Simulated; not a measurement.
## TiH₂Cl₂F₂: molecular dynamics (part 1 of 3)

System: TiH₂Cl₂F₂.
Method: RKS PBE/def2-SVP.

It belongs to a series of runs on one base structure; here: dynamics from the highest image of the converged band. Figures and captions count atoms from 1; the log counts them from 0 in places.

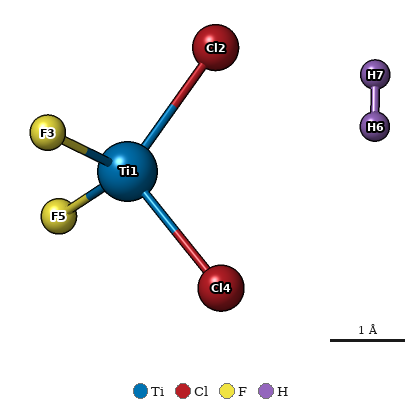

The input geometry (ball-and-stick view, seen at a tilt; atoms are numbered from 1 in the order of the input). Sticks mark near contacts. Bond lengths as drawn: Cl–Ti 2.19 Å, F–Ti 1.74 Å and H–H 0.77 Å.

**The input**
```yaml
crystal:
  periodic: [false, false, false]
  atoms:
    - { symbol: Ti, position_ang: [-0.127147, -0.508391, -0.153314] }
    - { symbol: Cl, position_ang: [0.043132, -0.501858, 2.026393] }
    - { symbol: F, position_ang: [1.435146, -0.796635, -0.854649] }
    - { symbol: Cl, position_ang: [-0.908509, 1.402274, -0.874368] }
    - { symbol: F, position_ang: [-1.195604, -1.787358, -0.641798] }
    - { symbol: H, position_ang: [0.831558, 3.111612, 1.420761] }
    - { symbol: H, position_ang: [1.049024, 2.730257, 2.051277] }
basis:
  gaussian: { orbitals: def2-SVP }
hamiltonian:
  xc: pbe
md:
  timestep: 0.5
  n_steps: 200
  ensemble: nve
  temperature: 300.0
  initial_velocities: maxwell_boltzmann
  seed: 5350
```

Hardware: 2 threads of Intel Xeon (Granite Rapids), 32 GiB of memory available, shared host.

Run as:
```bash
dft run input.yaml --threads 2 --pin off --max-ram 3072MiB --backend cpu --events-out ev --progress --plain --runs-dir out
```

**Output**
```
Engine: dft, x86_64-unknown-linux-gnu
Functional definition: PBE
  parameter kappa = 0.804
  parameter beta = 0.06672455060314922
  exchange = pbe_x(kappa = kappa, mu = beta*pi^2/3)
  correlation = pbe_c(beta = beta)
1182 factors; their error is unknown
mean field evaluation 1: about -53593.8710 eV, gradient 4.8e1 eV
mean field evaluation 2: about -53396.6627 eV, gradient 3.8e2 eV
mean field evaluation 4: about -53594.1617 eV, gradient 4.0e1 eV
mean field evaluation 8: about -53597.7776 eV, gradient 1.9e-1 eV
mean field evaluation 16: about -53597.7251 eV, gradient 4.1e-4 eV
mean field -53597.72509838 eV, -1969.6800675225 hartree, gradient 5.9e-5 eV, S^2 0.000000; 0 other end points of the search recorded, 0 dependent functions left out
the calculation of the forces begins
reference -53597.72519629 eV, -1969.6800711207 hartree; 38, 38 occupied and 67, 67 virtual orbitals, 1182 factors
md step     0: t =     0.00 fs  T =   300.0 K  F+E_penalty+E_count = -53597.72509838 eV  E_kin = 0.193890 eV  conserved = -53597.53120838 eV  (28 SCF iters)
these checks for a lower state are left out or cut short: starts, cluster_reference, orbital_swaps, neighbouring_geometries, increment
1182 factors; their error is unknown
mean field -53597.72113839 eV, -1969.6799219958 hartree, gradient 8.7e-5 eV, S^2 0.000000; 0 other end points of the search recorded, 0 dependent functions left out
the calculation of the forces begins
reference -53597.72123633 eV, -1969.6799255947 hartree; 38, 38 occupied and 67, 67 virtual orbitals, 1182 factors
md step     1: t =     0.50 fs  T =   294.1 K  F+E_penalty+E_count = -53597.72113839 eV  E_kin = 0.190056 eV  conserved = -53597.53108283 eV  (28 SCF iters)
[... from here on the SCF iterations and repeated set-up lines of each step are left out, up to the last step ...]
md step     2: t =     1.00 fs  T =   280.0 K  F+E_penalty+E_count = -53597.71164908 eV  E_kin = 0.180981 eV  conserved = -53597.53066858 eV  (28 SCF iters)
md step     3: t =     1.50 fs  T =   267.3 K  F+E_penalty+E_count = -53597.70302762 eV  E_kin = 0.172775 eV  conserved = -53597.53025253 eV  (28 SCF iters)
md step     4: t =     2.00 fs  T =   265.1 K  F+E_penalty+E_count = -53597.70152257 eV  E_kin = 0.171332 eV  conserved = -53597.53019031 eV  (26 SCF iters)
md step     5: t =     2.50 fs  T =   274.7 K  F+E_penalty+E_count = -53597.70805844 eV  E_kin = 0.177519 eV  conserved = -53597.53053903 eV  (29 SCF iters)
md step     6: t =     3.00 fs  T =   288.5 K  F+E_penalty+E_count = -53597.71742078 eV  E_kin = 0.186429 eV  conserved = -53597.53099156 eV  (28 SCF iters)
md step     7: t =     3.50 fs  T =   296.3 K  F+E_penalty+E_count = -53597.72269314 eV  E_kin = 0.191484 eV  conserved = -53597.53120895 eV  (28 SCF iters)
md step     8: t =     4.00 fs  T =   292.8 K  F+E_penalty+E_count = -53597.72034162 eV  E_kin = 0.189244 eV  conserved = -53597.53109776 eV  (29 SCF iters)
md step     9: t =     4.50 fs  T =   280.1 K  F+E_penalty+E_count = -53597.71182658 eV  E_kin = 0.181039 eV  conserved = -53597.53078792 eV  (28 SCF iters)
md step    10: t =     5.00 fs  T =   265.1 K  F+E_penalty+E_count = -53597.70180275 eV  E_kin = 0.171333 eV  conserved = -53597.53046989 eV  (28 SCF iters)
md step    11: t =     5.50 fs  T =   255.2 K  F+E_penalty+E_count = -53597.69519478 eV  E_kin = 0.164908 eV  conserved = -53597.53028694 eV  (25 SCF iters)
md step    12: t =     6.00 fs  T =   254.6 K  F+E_penalty+E_count = -53597.69488011 eV  E_kin = 0.164575 eV  conserved = -53597.53030541 eV  (26 SCF iters)
md step    13: t =     6.50 fs  T =   263.1 K  F+E_penalty+E_count = -53597.70056841 eV  E_kin = 0.170049 eV  conserved = -53597.53051897 eV  (28 SCF iters)
md step    14: t =     7.00 fs  T =   275.5 K  F+E_penalty+E_count = -53597.70891112 eV  E_kin = 0.178064 eV  conserved = -53597.53084720 eV  (28 SCF iters)
md step    15: t =     7.50 fs  T =   284.3 K  F+E_penalty+E_count = -53597.71484642 eV  E_kin = 0.183712 eV  conserved = -53597.53113483 eV  (28 SCF iters)
md step    16: t =     8.00 fs  T =   283.0 K  F+E_penalty+E_count = -53597.71409123 eV  E_kin = 0.182899 eV  conserved = -53597.53119200 eV  (27 SCF iters)
md step    17: t =     8.50 fs  T =   270.9 K  F+E_penalty+E_count = -53597.70602143 eV  E_kin = 0.175104 eV  conserved = -53597.53091757 eV  (28 SCF iters)
md step    18: t =     9.00 fs  T =   254.6 K  F+E_penalty+E_count = -53597.69500878 eV  E_kin = 0.164554 eV  conserved = -53597.53045515 eV  (28 SCF iters)
md step    19: t =     9.50 fs  T =   244.3 K  F+E_penalty+E_count = -53597.68808004 eV  E_kin = 0.157915 eV  conserved = -53597.53016548 eV  (28 SCF iters)
md step    20: t =    10.00 fs  T =   246.4 K  F+E_penalty+E_count = -53597.68955715 eV  E_kin = 0.159250 eV  conserved = -53597.53030737 eV  (29 SCF iters)
md step    21: t =    10.50 fs  T =   257.7 K  F+E_penalty+E_count = -53597.69733023 eV  E_kin = 0.166578 eV  conserved = -53597.53075181 eV  (30 SCF iters)
md step    22: t =    11.00 fs  T =   268.6 K  F+E_penalty+E_count = -53597.70470810 eV  E_kin = 0.173579 eV  conserved = -53597.53112882 eV  (30 SCF iters)
md step    23: t =    11.50 fs  T =   270.2 K  F+E_penalty+E_count = -53597.70583617 eV  E_kin = 0.174643 eV  conserved = -53597.53119339 eV  (30 SCF iters)
md step    24: t =    12.00 fs  T =   260.7 K  F+E_penalty+E_count = -53597.69947848 eV  E_kin = 0.168508 eV  conserved = -53597.53097057 eV  (30 SCF iters)
md step    25: t =    12.50 fs  T =   244.8 K  F+E_penalty+E_count = -53597.68886826 eV  E_kin = 0.158232 eV  conserved = -53597.53063602 eV  (30 SCF iters)
md step    26: t =    13.00 fs  T =   230.2 K  F+E_penalty+E_count = -53597.67912078 eV  E_kin = 0.148755 eV  conserved = -53597.53036608 eV  (30 SCF iters)
md step    27: t =    13.50 fs  T =   223.1 K  F+E_penalty+E_count = -53597.67445350 eV  E_kin = 0.144184 eV  conserved = -53597.53026948 eV  (26 SCF iters)
md step    28: t =    14.00 fs  T =   225.9 K  F+E_penalty+E_count = -53597.67639129 eV  E_kin = 0.146012 eV  conserved = -53597.53037946 eV  (26 SCF iters)
md step    29: t =    14.50 fs  T =   236.0 K  F+E_penalty+E_count = -53597.68320212 eV  E_kin = 0.152545 eV  conserved = -53597.53065741 eV  (30 SCF iters)
md step    30: t =    15.00 fs  T =   246.9 K  F+E_penalty+E_count = -53597.69054915 eV  E_kin = 0.159560 eV  conserved = -53597.53098945 eV  (30 SCF iters)
md step    31: t =    15.50 fs  T =   250.9 K  F+E_penalty+E_count = -53597.69336384 eV  E_kin = 0.162167 eV  conserved = -53597.53119697 eV  (28 SCF iters)
md step    32: t =    16.00 fs  T =   243.8 K  F+E_penalty+E_count = -53597.68865126 eV  E_kin = 0.157541 eV  conserved = -53597.53111021 eV  (28 SCF iters)
md step    33: t =    16.50 fs  T =   227.8 K  F+E_penalty+E_count = -53597.67797437 eV  E_kin = 0.147254 eV  conserved = -53597.53072042 eV  (28 SCF iters)
md step    34: t =    17.00 fs  T =   212.1 K  F+E_penalty+E_count = -53597.66735756 eV  E_kin = 0.137070 eV  conserved = -53597.53028797 eV  (28 SCF iters)
md step    35: t =    17.50 fs  T =   206.0 K  F+E_penalty+E_count = -53597.66329629 eV  E_kin = 0.133120 eV  conserved = -53597.53017640 eV  (26 SCF iters)
md step    36: t =    18.00 fs  T =   211.9 K  F+E_penalty+E_count = -53597.66744879 eV  E_kin = 0.136961 eV  conserved = -53597.53048775 eV  (32 SCF iters)
md step    37: t =    18.50 fs  T =   223.2 K  F+E_penalty+E_count = -53597.67517515 eV  E_kin = 0.144229 eV  conserved = -53597.53094600 eV  (31 SCF iters)
md step    38: t =    19.00 fs  T =   229.5 K  F+E_penalty+E_count = -53597.67951480 eV  E_kin = 0.148315 eV  conserved = -53597.53119950 eV  (31 SCF iters)
md step    39: t =    19.50 fs  T =   224.8 K  F+E_penalty+E_count = -53597.67642394 eV  E_kin = 0.145300 eV  conserved = -53597.53112365 eV  (31 SCF iters)
md step    40: t =    20.00 fs  T =   210.4 K  F+E_penalty+E_count = -53597.66683491 eV  E_kin = 0.136005 eV  conserved = -53597.53082969 eV  (29 SCF iters)
md step    41: t =    20.50 fs  T =   192.9 K  F+E_penalty+E_count = -53597.65515467 eV  E_kin = 0.124648 eV  conserved = -53597.53050644 eV  (31 SCF iters)
md step    42: t =    21.00 fs  T =   179.6 K  F+E_penalty+E_count = -53597.64638806 eV  E_kin = 0.116085 eV  conserved = -53597.53030314 eV  (32 SCF iters)
md step    43: t =    21.50 fs  T =   175.5 K  F+E_penalty+E_count = -53597.64373250 eV  E_kin = 0.113438 eV  conserved = -53597.53029459 eV  (26 SCF iters)
md step    44: t =    22.00 fs  T =   180.8 K  F+E_penalty+E_count = -53597.64732459 eV  E_kin = 0.116841 eV  conserved = -53597.53048329 eV  (32 SCF iters)
md step    45: t =    22.50 fs  T =   190.9 K  F+E_penalty+E_count = -53597.65419673 eV  E_kin = 0.123397 eV  conserved = -53597.53079999 eV  (31 SCF iters)
md step    46: t =    23.00 fs  T =   198.6 K  F+E_penalty+E_count = -53597.65943730 eV  E_kin = 0.128336 eV  conserved = -53597.53110133 eV  (31 SCF iters)
md step    47: t =    23.50 fs  T =   197.0 K  F+E_penalty+E_count = -53597.65850869 eV  E_kin = 0.127309 eV  conserved = -53597.53119980 eV  (31 SCF iters)
md step    48: t =    24.00 fs  T =   184.4 K  F+E_penalty+E_count = -53597.65011979 eV  E_kin = 0.119147 eV  conserved = -53597.53097285 eV  (31 SCF iters)
md step    49: t =    24.50 fs  T =   166.2 K  F+E_penalty+E_count = -53597.63791368 eV  E_kin = 0.107391 eV  conserved = -53597.53052223 eV  (31 SCF iters)
md step    50: t =    25.00 fs  T =   152.5 K  F+E_penalty+E_count = -53597.62874576 eV  E_kin = 0.098559 eV  conserved = -53597.53018665 eV  (32 SCF iters)
md step    51: t =    25.50 fs  T =   150.6 K  F+E_penalty+E_count = -53597.62761973 eV  E_kin = 0.097359 eV  conserved = -53597.53026116 eV  (26 SCF iters)
md step    52: t =    26.00 fs  T =   159.0 K  F+E_penalty+E_count = -53597.63343298 eV  E_kin = 0.102756 eV  conserved = -53597.53067713 eV  (32 SCF iters)
md step    53: t =    26.50 fs  T =   168.5 K  F+E_penalty+E_count = -53597.63995649 eV  E_kin = 0.108876 eV  conserved = -53597.53108077 eV  (31 SCF iters)
md step    54: t =    27.00 fs  T =   169.9 K  F+E_penalty+E_count = -53597.64097997 eV  E_kin = 0.109784 eV  conserved = -53597.53119585 eV  (30 SCF iters)
md step    55: t =    27.50 fs  T =   160.2 K  F+E_penalty+E_count = -53597.63453247 eV  E_kin = 0.103523 eV  conserved = -53597.53100925 eV  (30 SCF iters)
md step    56: t =    28.00 fs  T =   143.3 K  F+E_penalty+E_count = -53597.62329072 eV  E_kin = 0.092608 eV  conserved = -53597.53068258 eV  (30 SCF iters)
md step    57: t =    28.50 fs  T =   126.6 K  F+E_penalty+E_count = -53597.61223758 eV  E_kin = 0.081842 eV  conserved = -53597.53039547 eV  (32 SCF iters)
md step    58: t =    29.00 fs  T =   117.0 K  F+E_penalty+E_count = -53597.60585220 eV  E_kin = 0.075585 eV  conserved = -53597.53026693 eV  (26 SCF iters)
md step    59: t =    29.50 fs  T =   117.3 K  F+E_penalty+E_count = -53597.60616333 eV  E_kin = 0.075822 eV  conserved = -53597.53034109 eV  (26 SCF iters)
md step    60: t =    30.00 fs  T =   126.0 K  F+E_penalty+E_count = -53597.61199948 eV  E_kin = 0.081407 eV  conserved = -53597.53059245 eV  (30 SCF iters)
md step    61: t =    30.50 fs  T =   136.9 K  F+E_penalty+E_count = -53597.61942177 eV  E_kin = 0.088499 eV  conserved = -53597.53092270 eV  (32 SCF iters)
md step    62: t =    31.00 fs  T =   142.6 K  F+E_penalty+E_count = -53597.62335412 eV  E_kin = 0.092190 eV  conserved = -53597.53116454 eV  (30 SCF iters)
md step    63: t =    31.50 fs  T =   137.9 K  F+E_penalty+E_count = -53597.62023616 eV  E_kin = 0.089097 eV  conserved = -53597.53113903 eV  (30 SCF iters)
md step    64: t =    32.00 fs  T =   123.6 K  F+E_penalty+E_count = -53597.61068782 eV  E_kin = 0.079893 eV  conserved = -53597.53079528 eV  (30 SCF iters)
md step    65: t =    32.50 fs  T =   107.9 K  F+E_penalty+E_count = -53597.60006249 eV  E_kin = 0.069719 eV  conserved = -53597.53034351 eV  (31 SCF iters)
md step    66: t =    33.00 fs  T =   100.6 K  F+E_penalty+E_count = -53597.59516468 eV  E_kin = 0.065013 eV  conserved = -53597.53015118 eV  (26 SCF iters)
md step    67: t =    33.50 fs  T =   105.9 K  F+E_penalty+E_count = -53597.59885269 eV  E_kin = 0.068461 eV  conserved = -53597.53039149 eV  (26 SCF iters)
md step    68: t =    34.00 fs  T =   118.7 K  F+E_penalty+E_count = -53597.60755466 eV  E_kin = 0.076707 eV  conserved = -53597.53084803 eV  (31 SCF iters)
md step    69: t =    34.50 fs  T =   128.8 K  F+E_penalty+E_count = -53597.61437396 eV  E_kin = 0.083217 eV  conserved = -53597.53115665 eV  (31 SCF iters)
md step    70: t =    35.00 fs  T =   128.9 K  F+E_penalty+E_count = -53597.61446436 eV  E_kin = 0.083323 eV  conserved = -53597.53114101 eV  (31 SCF iters)
md step    71: t =    35.50 fs  T =   119.1 K  F+E_penalty+E_count = -53597.60783208 eV  E_kin = 0.076955 eV  conserved = -53597.53087726 eV  (31 SCF iters)
md step    72: t =    36.00 fs  T =   105.0 K  F+E_penalty+E_count = -53597.59838867 eV  E_kin = 0.067840 eV  conserved = -53597.53054902 eV  (31 SCF iters)
md step    73: t =    36.50 fs  T =    94.2 K  F+E_penalty+E_count = -53597.59119179 eV  E_kin = 0.060876 eV  conserved = -53597.53031622 eV  (26 SCF iters)
md step    74: t =    37.00 fs  T =    92.3 K  F+E_penalty+E_count = -53597.58989275 eV  E_kin = 0.059625 eV  conserved = -53597.53026785 eV  (25 SCF iters)
md step    75: t =    37.50 fs  T =   100.3 K  F+E_penalty+E_count = -53597.59525828 eV  E_kin = 0.064838 eV  conserved = -53597.53042009 eV  (26 SCF iters)
md step    76: t =    38.00 fs  T =   114.8 K  F+E_penalty+E_count = -53597.60488977 eV  E_kin = 0.074170 eV  conserved = -53597.53071977 eV  (31 SCF iters)
md step    77: t =    38.50 fs  T =   128.6 K  F+E_penalty+E_count = -53597.61412369 eV  E_kin = 0.083084 eV  conserved = -53597.53103921 eV  (31 SCF iters)
md step    78: t =    39.00 fs  T =   134.5 K  F+E_penalty+E_count = -53597.61811631 eV  E_kin = 0.086921 eV  conserved = -53597.53119492 eV  (30 SCF iters)
md step    79: t =    39.50 fs  T =   129.4 K  F+E_penalty+E_count = -53597.61469192 eV  E_kin = 0.083654 eV  conserved = -53597.53103766 eV  (30 SCF iters)
md step    80: t =    40.00 fs  T =   117.4 K  F+E_penalty+E_count = -53597.60646947 eV  E_kin = 0.075857 eV  conserved = -53597.53061253 eV  (30 SCF iters)
md step    81: t =    40.50 fs  T =   107.9 K  F+E_penalty+E_count = -53597.59997386 eV  E_kin = 0.069752 eV  conserved = -53597.53022198 eV  (30 SCF iters)
md step    82: t =    41.00 fs  T =   109.6 K  F+E_penalty+E_count = -53597.60105209 eV  E_kin = 0.070849 eV  conserved = -53597.53020292 eV  (26 SCF iters)
md step    83: t =    41.50 fs  T =   122.9 K  F+E_penalty+E_count = -53597.60998703 eV  E_kin = 0.079414 eV  conserved = -53597.53057296 eV  (26 SCF iters)
md step    84: t =    42.00 fs  T =   139.6 K  F+E_penalty+E_count = -53597.62124403 eV  E_kin = 0.090233 eV  conserved = -53597.53101058 eV  (31 SCF iters)
md step    85: t =    42.50 fs  T =   150.0 K  F+E_penalty+E_count = -53597.62812393 eV  E_kin = 0.096927 eV  conserved = -53597.53119719 eV  (31 SCF iters)
md step    86: t =    43.00 fs  T =   149.3 K  F+E_penalty+E_count = -53597.62756289 eV  E_kin = 0.096498 eV  conserved = -53597.53106533 eV  (31 SCF iters)
md step    87: t =    43.50 fs  T =   140.2 K  F+E_penalty+E_count = -53597.62135800 eV  E_kin = 0.090604 eV  conserved = -53597.53075375 eV  (31 SCF iters)
md step    88: t =    44.00 fs  T =   129.6 K  F+E_penalty+E_count = -53597.61421290 eV  E_kin = 0.083765 eV  conserved = -53597.53044777 eV  (32 SCF iters)
md step    89: t =    44.50 fs  T =   124.7 K  F+E_penalty+E_count = -53597.61087733 eV  E_kin = 0.080596 eV  conserved = -53597.53028132 eV  (26 SCF iters)
md step    90: t =    45.00 fs  T =   129.4 K  F+E_penalty+E_count = -53597.61396972 eV  E_kin = 0.083656 eV  conserved = -53597.53031406 eV  (26 SCF iters)
md step    91: t =    45.50 fs  T =   143.0 K  F+E_penalty+E_count = -53597.62297236 eV  E_kin = 0.092437 eV  conserved = -53597.53053527 eV  (32 SCF iters)
md step    92: t =    46.00 fs  T =   160.2 K  F+E_penalty+E_count = -53597.63441465 eV  E_kin = 0.103552 eV  conserved = -53597.53086220 eV  (31 SCF iters)
md step    93: t =    46.50 fs  T =   173.5 K  F+E_penalty+E_count = -53597.64325444 eV  E_kin = 0.112115 eV  conserved = -53597.53113968 eV  (30 SCF iters)
md step    94: t =    47.00 fs  T =   176.7 K  F+E_penalty+E_count = -53597.64536654 eV  E_kin = 0.114185 eV  conserved = -53597.53118177 eV  (30 SCF iters)
md step    95: t =    47.50 fs  T =   169.4 K  F+E_penalty+E_count = -53597.64035392 eV  E_kin = 0.109457 eV  conserved = -53597.53089670 eV  (28 SCF iters)
md step    96: t =    48.00 fs  T =   158.3 K  F+E_penalty+E_count = -53597.63273795 eV  E_kin = 0.102299 eV  conserved = -53597.53043850 eV  (28 SCF iters)
md step    97: t =    48.50 fs  T =   153.7 K  F+E_penalty+E_count = -53597.62947409 eV  E_kin = 0.099308 eV  conserved = -53597.53016621 eV  (26 SCF iters)
md step    98: t =    49.00 fs  T =   161.4 K  F+E_penalty+E_count = -53597.63462227 eV  E_kin = 0.104299 eV  conserved = -53597.53032311 eV  (25 SCF iters)
md step    99: t =    49.50 fs  T =   178.1 K  F+E_penalty+E_count = -53597.64584637 eV  E_kin = 0.115079 eV  conserved = -53597.53076706 eV  (29 SCF iters)
md step   100: t =    50.00 fs  T =   193.9 K  F+E_penalty+E_count = -53597.65645382 eV  E_kin = 0.125322 eV  conserved = -53597.53113162 eV  (29 SCF iters)
md step   101: t =    50.50 fs  T =   200.5 K  F+E_penalty+E_count = -53597.66076785 eV  E_kin = 0.129583 eV  conserved = -53597.53118437 eV  (28 SCF iters)
md step   102: t =    51.00 fs  T =   196.1 K  F+E_penalty+E_count = -53597.65772918 eV  E_kin = 0.126771 eV  conserved = -53597.53095782 eV  (29 SCF iters)
md step   103: t =    51.50 fs  T =   185.7 K  F+E_penalty+E_count = -53597.65063086 eV  E_kin = 0.120004 eV  conserved = -53597.53062669 eV  (30 SCF iters)
md step   104: t =    52.00 fs  T =   176.7 K  F+E_penalty+E_count = -53597.64453573 eV  E_kin = 0.114173 eV  conserved = -53597.53036309 eV  (30 SCF iters)
md step   105: t =    52.50 fs  T =   175.3 K  F+E_penalty+E_count = -53597.64355929 eV  E_kin = 0.113287 eV  conserved = -53597.53027216 eV  (25 SCF iters)
md step   106: t =    53.00 fs  T =   183.7 K  F+E_penalty+E_count = -53597.64913334 eV  E_kin = 0.118748 eV  conserved = -53597.53038531 eV  (25 SCF iters)
md step   107: t =    53.50 fs  T =   199.3 K  F+E_penalty+E_count = -53597.65947353 eV  E_kin = 0.128810 eV  conserved = -53597.53066359 eV  (30 SCF iters)
```

The PBE/def2-SVP dynamics run behind this (7 atoms in its input) took 4.5 min of wall time on 2 threads of Intel Xeon 6975P-C (Granite Rapids). The machine was shared, and the program was a development build.
